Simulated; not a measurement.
The crystal is AlGaP2 (zincblende [001] superlattice).

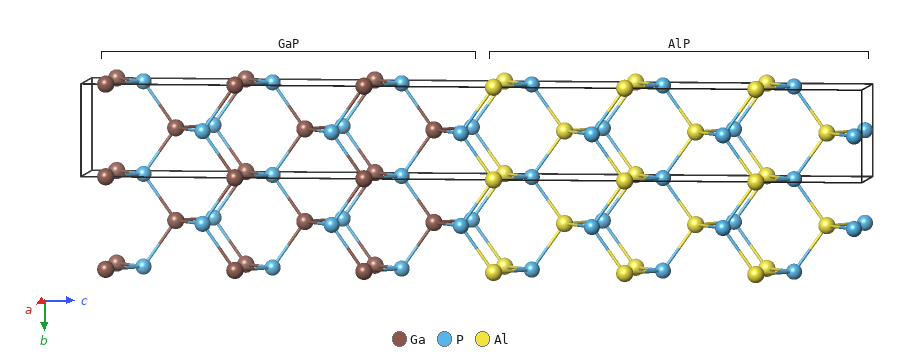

The structure (gallium brown, phosphorus blue, aluminium yellow). 1×2×1 cells are drawn. Some periodic images of atoms are drawn too.

The cell holds 24 atoms: 6 Ga, 12 P and 6 Al. Its edges and angles: a = 3.830 Å, b = 3.830 Å, c = 32.440 Å, α = 90.0°, β = 90.0°, γ = 90.0°. It derives from GaP. Regions: GaP, 12 atoms (6 Ga and 6 P); AlP, 12 atoms (6 Al and 6 P). The structure's axis is c.

```xyz
24
Lattice="3.8300 0.0000 0.0000 0.0000 3.8300 0.0000 0.0000 0.0000 32.4398" Properties=species:S:1:pos:R:3 pbc="T T T"
Ga    0.0000    0.0000    0.7278
P     1.9150    0.0000    2.0695
Ga    1.9150    1.9150    3.4102
P     0.0000    1.9150    4.7512
Ga    0.0000    0.0000    6.0923
P     1.9150    0.0000    7.4334
Ga    1.9150    1.9150    8.7745
P     0.0000    1.9150   10.1157
Ga    0.0000    0.0000   11.4567
P     1.9150    0.0000   12.7974
Ga    1.9150    1.9150   14.1391
P     0.0000    1.9150   15.4857
Al    0.0000    0.0000   16.8427
P     1.9150    0.0000   18.2040
Al    1.9150    1.9150   19.5663
P     0.0000    1.9150   20.9287
Al    0.0000    0.0000   22.2910
P     1.9150    0.0000   23.6533
Al    1.9150    1.9150   25.0156
P     0.0000    1.9150   26.3779
Al    0.0000    0.0000   27.7403
P     1.9150    0.0000   29.1026
Al    1.9150    1.9150   30.4639
P     0.0000    1.9150   31.8209
```

The structure was relaxed with LDA. The runs that relaxed it are not among those shown. PAW set soft_2, made with PBE.

Gaps computed with an electronic-structure code without a self-energy: LDA 1.15 eV.

**Question.** Estimate the G0W0@LDA gap with 4×4×1 mesh, 1420 empty bands, screening to 120 eV, default PAW files.

About 1.81 eV: on its mesh the run moves the gap from 1.13 eV by +0.69 eV. Bands and cutoff are finite, so the gap is not at the basis limit. The miss can reach some tenths of an eV and take either sign; the mesh is an error of its own. The 4×4×1 mesh is coarse for this cell (its supercell is 15 Å along the shortest edge). The RPA ε∞ on it, from the LDA start, is 9.13 and 11.63; such meshes misread the long-range screening, most where the gap is narrow. The many-body steps are scalar-relativistic: spin-orbit coupling is not in them.

What the underlying runs cost (LDA, AlGaP2, 24 atoms, cutoff 420 eV), all on 1 × NVIDIA H100 80GB HBM3 (shared by up to 6 runs) with 3 threads of AMD EPYC 7R13 (Zen 3), shared host:

| run | k-mesh | empty bands | screening cutoff | frequencies | wall time |
| --- | --- | --- | --- | --- | --- |
| SCF and bands | 6×6×2 | – | – | – | 18 s |
| G0W0 | 4×4×1 | 1420 | 120 eV | contour deformation | 1.9 min |

[Paths, hosts, dates, memory and timing lines, banners, echoed tables and standing remarks are left out of the program output.]

[Logs are printed without paths, hosts, clocks, repeated set-up lines and the standing remarks that a program may print on its own settings, such as how far it seeks lower states.]

[Runs of the session that timed out or met a known fault of the program may be left out.]

[Cells called generated may have been cut or substituted from an entry of the Crystallography Open Database or the Materials Project.]

[Hosts, paths, dates, database ids (printed as entryN), source tags and the programs' standing remarks are cut or masked in the printed files.]
